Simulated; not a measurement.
# Calculations on C2H5FOSi

## 1. Relaxation

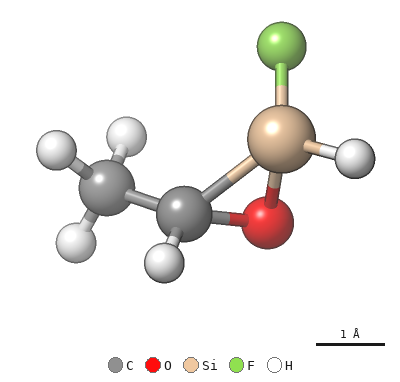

Starting structure of C2H5FOSi. A ball-and-stick model, seen at a tilt.

The run was meant to prepare an end point of a later path (torsion) calculation, from a guessed geometry; whether the relaxed structure still is that end point isn't judged here.

These are results of RKS PBE-D4/def2-SVP, not measurements.

The input:
```yaml
crystal:
  periodic: [false, false, false]
  atoms:
    - { symbol: C, position_ang: [-0.9917, -0.5734, 0.7035] }
    - { symbol: C, position_ang: [0.3442, -0.4962, 0.1709] }
    - { symbol: O, position_ang: [0.4259, -0.4908, -1.2596] }
    - { symbol: Si, position_ang: [1.0806, 0.9803, -0.6915] }
    - { symbol: F, position_ang: [-0.0655, 2.0749, -1.0872] }
    - { symbol: H, position_ang: [-1.754, 0.023, 0.054] }
    - { symbol: H, position_ang: [-1.0569, -0.0889, 1.6987] }
    - { symbol: H, position_ang: [-1.3435, -1.5491, 0.7607] }
    - { symbol: H, position_ang: [1.04, -1.0785, 0.7886] }
    - { symbol: H, position_ang: [2.4041, 1.1476, -1.1352] }
basis:
  gaussian: { orbitals: def2-SVP }
hamiltonian:
  xc: pbe
  dispersion: d4
relax:
  f_tol: 0.015
  max_steps: 40
```

Command:
```bash
dft run input.yaml --threads 2 --pin off --max-ram 3072MiB --backend cpu --events-out ev --progress --plain --runs-dir out
```

**Where does the relaxation end?**

H7 moves most after the best rigid fit: 0.26 Å. By element the largest moves are H 0.26 Å, F 0.22 Å, O 0.19 Å, Si 0.17 Å, C 0.10 Å. Among the contacts that change: C2–O3 1.433 → 1.517 Å, Si4–H10 1.406 → 1.488 Å, C1–H8 1.039 → 1.111 Å, C1–C2 1.440 → 1.508 Å. Bond angles that change, for instance: O3–Si4–F5 103.2° → 116.9°, F5–Si4–H10 120.3° → 107.4°, O3–C2–H9 121.9° → 110.7°. Over 7 accepted moves (8 points after the start) the energy falls by 0.676 eV. The largest force component goes from 3.8 to 0.0081 eV/Å. The line search rejected the trial step at point 4 of the run, counted from 0. Cost: 16 s on 2 threads of Arm Neoverse V2, on a shared host, peak memory 0.15 GiB.

Step by step:

```
step  E − E(0), eV  largest force component, eV/Å      note
   0        0.0000                         3.7795          
   1       -0.4964                         1.2986          
   2       -0.6357                         0.6104          
   3       -0.6626                         0.3853          
   4       -0.6469                         0.5831  rejected
   5       -0.6752                         0.0793          
   6       -0.6759                         0.0362          
   7       -0.6762                         0.0240          
   8       -0.6763                         0.0081
```

Final geometry:

```xyz
10

C    -1.0492   -0.5308    0.7475
C     0.3707   -0.4409    0.2467
O     0.5140   -0.6531   -1.2481
Si    0.9981    0.9008   -0.8234
F     0.0237    2.1279   -1.2793
H    -1.7240    0.1775    0.2274
H    -1.0849   -0.3081    1.8339
H    -1.4470   -1.5572    0.5962
H     1.0828   -1.0847    0.8035
H     2.3989    1.3177   -1.1014
```

After the run, drawn alike:

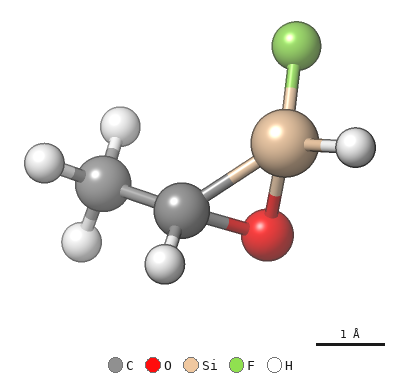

## 2. Relaxation

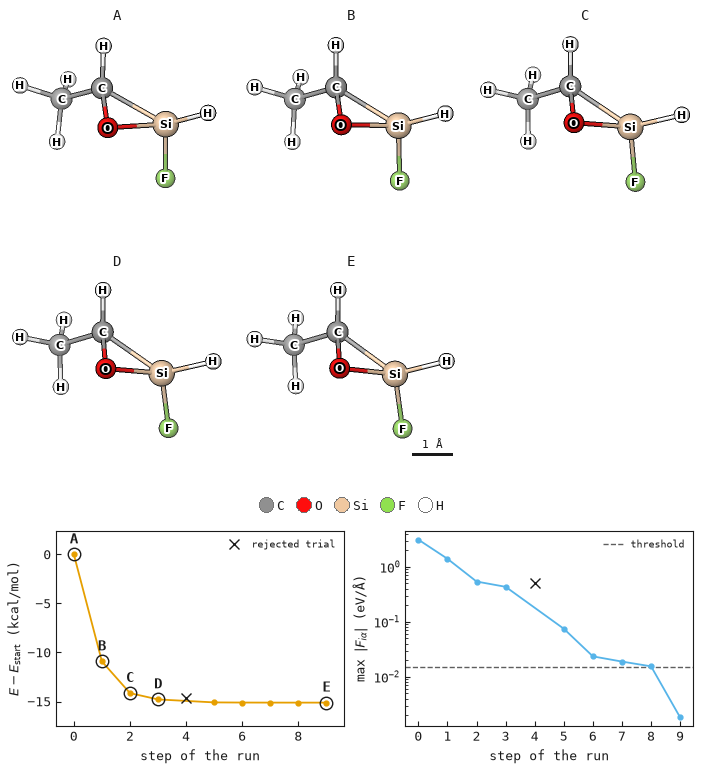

Frames of a relaxation of C₂H₅FOSi, marked on the history of the run. Style: ball-and-stick. Shown at a tilt.

The run was meant to prepare an end point of a later path (torsion) calculation, from a guessed geometry; whether the relaxed structure still is that end point isn't judged here.

These are results of RKS PBE-D4/def2-SVP, not measurements.

Input file:
```yaml
crystal:
  periodic: [false, false, false]
  atoms:
    - { symbol: C, position_ang: [-0.9917, -0.5734, 0.7035] }
    - { symbol: C, position_ang: [0.3442, -0.4962, 0.1709] }
    - { symbol: O, position_ang: [1.08054, 0.6727, 0.55106] }
    - { symbol: Si, position_ang: [1.91304, -0.6906, 1.15428] }
    - { symbol: F, position_ang: [1.6244, -0.62198, 2.76059] }
    - { symbol: H, position_ang: [-1.754, 0.023, 0.054] }
    - { symbol: H, position_ang: [-1.0569, -0.0889, 1.6987] }
    - { symbol: H, position_ang: [-1.3435, -1.5491, 0.7607] }
    - { symbol: H, position_ang: [0.37521, -0.89306, -0.85199] }
    - { symbol: H, position_ang: [3.2331, -0.72907, 0.67211] }
basis:
  gaussian: { orbitals: def2-SVP }
hamiltonian:
  xc: pbe
  dispersion: d4
relax:
  f_tol: 0.015
  max_steps: 40
```

Launched with:
```bash
dft run input.yaml --threads 2 --pin off --max-ram 3072MiB --backend cpu --events-out ev --progress --plain --runs-dir out
```

Question: What happens along the run?

Answer: The atom that moves furthest after the best rigid fit is H7 (0.26 Å). By element the largest moves are H 0.26 Å, O 0.21 Å, F 0.20 Å, Si 0.18 Å, C 0.08 Å. Near-neighbour distances that change, for instance: C2–O3 1.433 → 1.516 Å, Si4–H10 1.406 → 1.488 Å, C1–H8 1.039 → 1.109 Å, C1–C2 1.440 → 1.509 Å. Among the angles between lasting bonds that change: O3–Si4–F5 103.2° → 116.9°, F5–Si4–H10 120.3° → 107.4°, O3–C2–H9 121.8° → 110.7°. The energy falls by 15.1 kcal/mol in 8 accepted moves (9 points after the start). Largest force component: 3.1 eV/Å at the start, 0.0018 eV/Å at the end. The line search rejected the trial step at point 4 of the run, counted from 0. From step 0 to 1: O and H atoms move most (0.10 Å), energy −10.9 kcal/mol. From step 1 to 2: H10 moves most (0.10 Å), energy −3.23 kcal/mol. From step 2 to 3: H6 moves most (0.04 Å), energy −0.64 kcal/mol. From step 3 to 9: H8 moves most (0.07 Å), energy −0.33 kcal/mol.

```tsv
step	E − E(0), kcal/mol	largest force component, eV/Å	note
0	0.00	3.1312	
1	-10.91	1.4040	
2	-14.14	0.5413	
3	-14.79	0.4340	
4	-14.61	0.5186	rejected
5	-15.09	0.0749	
6	-15.11	0.0235	
7	-15.11	0.0189	
8	-15.11	0.0155	
9	-15.11	0.0018
```

## 3. Path

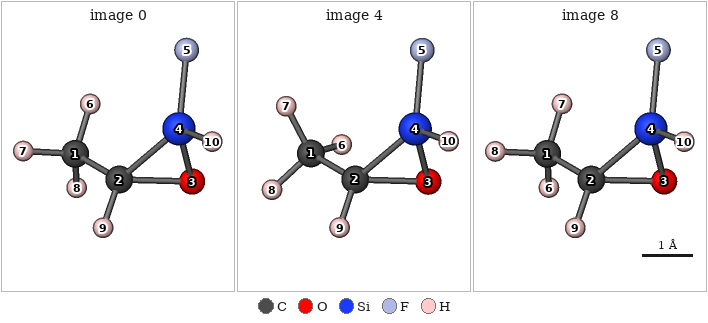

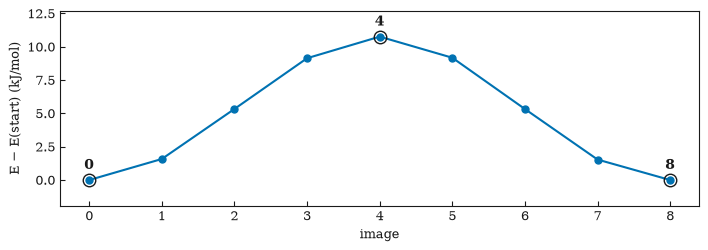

A search for the minimum-energy path of C2H5FOSi by the nudged elastic band. Images are numbered from 0 (start) to 8 (end). The picture is a ball-and-stick view, seen from a free direction.

The calculation used RKS PBE-D4/def2-SVP. Run with 7 movable images; climbing image; force threshold 0.05 eV/Å; iteration limit 60; starting path by image-dependent pair potential.

Q: What happens along the path, and what is the barrier?

A: The motion is a rotation about the C1–C2 bond by about 120°. No bond forms or breaks between the ends. Among the angles between lasting bonds that change up to the highest image: C2–C1–H6 112.3° → 108.4°, C2–C1–H7 110.1° → 113.2°. The two ends have the same energy, and the highest point, image 4, lies 10.8 kJ/mol above the start. The band converged in 4 iterations, with a climbing image at the top.
